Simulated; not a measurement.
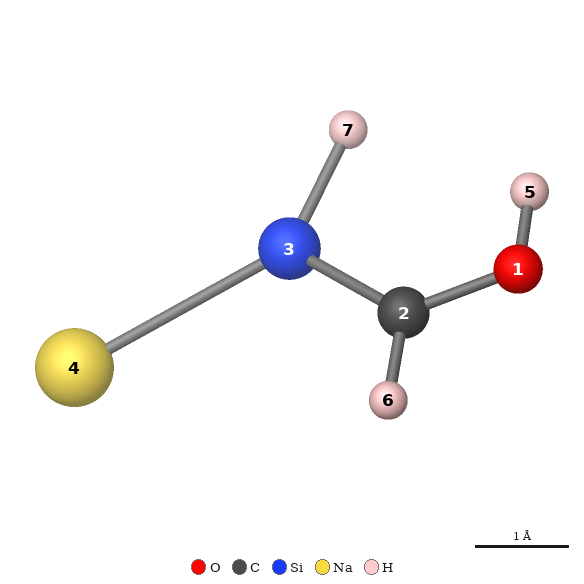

The geometry was computed by an optimisation with PBE0-D4/def2-TZVP. No frequency run is at hand to confirm it as a minimum.

Give the bond lengths.

```json
{"bond": "O1–C2", "length (Å)": "1.363"}
{"bond": "O1–H5", "length (Å)": "0.963"}
{"bond": "C2–Si3", "length (Å)": "1.759"}
{"bond": "C2–H6", "length (Å)": "1.090"}
{"bond": "Si3–Na4", "length (Å)": "2.682"}
{"bond": "Si3–H7", "length (Å)": "1.515"}
```

The PBE0-D4/def2-TZVP relaxation behind this (7 atoms in its input) needed 25 s (wall time) on 2 threads of Arm Neoverse V2. The host was shared with other jobs. The program was a development build.
